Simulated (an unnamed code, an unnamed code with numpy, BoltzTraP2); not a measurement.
## CsCuBr2 (invented, alpha-NaFeO2 type): Seebeck coefficient, 300 K against p-type doping, fitted and tested on a withheld row

System: CsCuBr2 (invented, alpha-NaFeO2 type), 1 Cs, 1 Cu and 2 Br in the cell, space group R-3m. Cell as run: a = 8.070, b = 8.070, c = 8.070 Å, angles 31.0, 31.0, 31.0°, 4 atoms. From the study “CsCuBr2 (invented, alpha-NaFeO2 type): band edges, effective masses and transport”.

Method: DFT PBE, scalar-relativistic, plane waves, PAW (unnamed code). Settings shared by all rows: cutoff 420 eV. Semilocal functionals usually give gaps that are too small, and light masses that are too light along with them. Spin–orbit coupling is left out, which can shift and split bands of the heavier elements. The structure was built on a prototype and is not known to exist; its stability against other structures was not tested.

Boltzmann transport in rigid bands with a constant relaxation time, without phonon drag. Mean of the diagonal.

The table, with one value held back:

| p-type doping (cm⁻³) | Seebeck coefficient, 300 K (μV/K) |
| --- | --- |
| 1.000e17 | 970.3 |
| 1.000e18 | 771.9 |
| 3.000e18 | 677.3 |
| 1.000e19 | 573.7 |
| 3.000e19 | ? |
| 1.000e20 | 377.4 |
| 3.000e20 | 287.1 |
| 1.000e21 | 195.0 |

Q: What Seebeck coefficient, 300 K should the row at p-type doping = 3.000e19 cm⁻³ hold? Fit a suitable law to the other rows.

**Law.** For a non-degenerate semiconductor the Seebeck coefficient moves by (k/e) ln 10 = 198 μV/K for each decade of carriers, a straight line in log10 n. Only rows with |S| over 200 μV/K (a picked bound, near the onset of degeneracy) and past any maximum of |S| are used. In symbols, S = c0 + c1 log10 n, with Seebeck coefficient, 300 K in μV/K.

**Fit.** Least squares on 6 rows: the means are 18.8257 for log10 n and 609.617 for the value; the sums about the means are Sxx = 8.27271 and Sxy = -1627.62. So c1 = Sxy/Sxx = -196.746 and c0 = 609.617 − c1 × 18.8257 = 4313.49.

| p-type doping (cm⁻³) | log10 n | computed | fit | computed − fit |
| --- | --- | --- | --- | --- |
| 1.000e17 | 17 | 970.3 | 968.81 | 1.49 |
| 1.000e18 | 18 | 771.9 | 772.06 | -0.16 |
| 3.000e18 | 18.477 | 677.3 | 678.21 | -0.91 |
| 1.000e19 | 19 | 573.7 | 575.32 | -1.62 |
| 1.000e20 | 20 | 377.4 | 378.57 | -1.17 |
| 3.000e20 | 20.477 | 287.1 | 284.72 | 2.38 |

The slope is -197 μV/K a decade, 99 % of the non-degenerate 198.

**Prediction.** At p-type doping = 3.000e19 cm⁻³, log10 n = 19.477, so the law predicts 481.47 μV/K. The computed value is 479.5 μV/K, 1.97 below the prediction (0.4 % of it). The row lies between fitted rows, so this is an interpolation. The miss is 1.4 times the rms residual of the fit, 1.46.

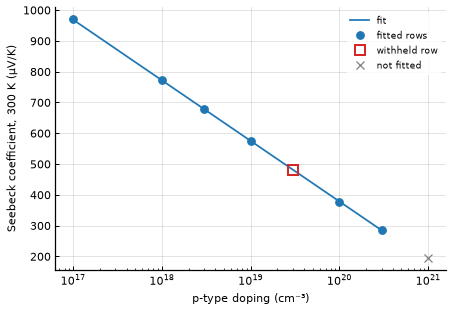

The rows, the fitted law and the withheld row.

Measured cost of this study's runs, whether or not they are used above (unnamed code, PBE, CsCuBr2, 4 atoms, cutoff 420 eV), all on 2 threads of Intel Xeon Platinum 8488C (Sapphire Rapids), shared host:

| run | k-mesh | dense mesh | runs | wall time |
| --- | --- | --- | --- | --- |
| SCF | 6×6×6 | – | 1 | 2.5 s |
| cell relaxation | 6×6×6 | – | 1 | 18 s |
| cell relaxation | 9×9×9 | – | 2 | 20 to 27 s each |
| SCF, dense-mesh levels and bands, from a saved state | 9×9×9 | 18×18×18 | 1 | 29 s |
| SCF and states at listed k-points, from a saved state | 9×9×9 | – | 1 | 12 s |

[Hosts, paths, dates, database ids (printed as entryN), source tags and the programs' standing remarks are cut or masked in the printed files.]
